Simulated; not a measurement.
Single-point calculation of TiHCl3O (charge +1)

The run: single-point calculation of TiHCl3O, charge +1, multiplicity 2. Method and program: PBE/def2-SVP, UKS.

The geometry was optimised with B3LYP/def2-SVP.

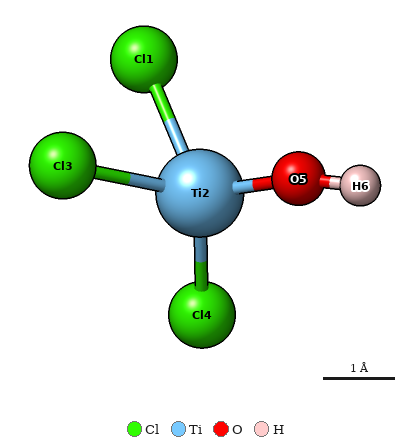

**Figure 1.** The structure as given in the input (ball-and-stick view, seen at a tilt; atoms are numbered from 1 in the order of the input). Sticks mark near contacts. Bond lengths as drawn: Cl–Ti 2.13 to 2.28 Å, H–O 0.98 Å and O–Ti 1.70 Å.

**Key numbers**

```csv
quantity,value
outcome,converged
total energy,−2304.325896 hartree
basis functions,104
⟨S²⟩,0.755
SCF solution under orbital rotations,stable
hardware,"1 thread of Arm Neoverse V2, 24 GiB of memory available, shared host"
wall time,15 s
peak memory,0.2 GiB
```

**Input**
```yaml
crystal:
  periodic: [false, false, false]
  atoms:
    - {symbol: Cl, position_ang: [-1.282736, -1.233204, 1.490335]}
    - {symbol: Ti, position_ang: [-0.081324, -0.226029, -0.171539]}
    - {symbol: Cl, position_ang: [1.420066, -1.663110, 0.777176]}
    - {symbol: Cl, position_ang: [-0.679842, -0.686499, -2.163120]}
    - {symbol: O, position_ang: [0.248902, 1.423081, 0.085517]}
    - {symbol: H, position_ang: [0.374954, 2.385752, -0.018379]}
basis:
  gaussian: {orbitals: def2-SVP}
magnetization: {spin_polarized: true, initial_magnetization: 1}
hamiltonian: {xc: pbe}
total_charge: 1
```

Launch command:
```bash
dft run molecule.yaml --threads 1 --pin off --max-ram 3480MiB --events-out events.jsonl --progress --plain --runs-dir runs
```

**Log**
```
Functional definition: PBE
  name "PBE"
  parameter kappa = 0.804
  parameter beta = 0.06672455060314922
  exchange = pbe_x(kappa = kappa, mu = beta*pi^2/3)
  correlation = pbe_c(beta = beta)
1166 factors; their error is unknown
mean field evaluation 1: about -62690.3569 eV, gradient 5.9e1 eV
mean field evaluation 2: about -62533.1993 eV, gradient 1.5e2 eV
mean field evaluation 4: about -62573.5362 eV, gradient 2.0e2 eV
mean field evaluation 8: about -62691.4148 eV, gradient 4.4e1 eV
mean field evaluation 16: about -62703.9019 eV, gradient 1.6e-5 eV
mean field evaluation 32: about -62702.2318 eV, gradient 8.0e-1 eV
mean field -62703.90187204 eV, -2304.3258915661 hartree, gradient 1.6e-5 eV, S^2 0.754819; 6 other end points of the search recorded, 0 dependent functions left out
reference -62703.90197952 eV, -2304.3258955162 hartree; 41, 40 occupied and 63, 64 virtual orbitals, 1166 factors
Total energy: -62703.90197952 eV, -2304.3258955162 hartree
```
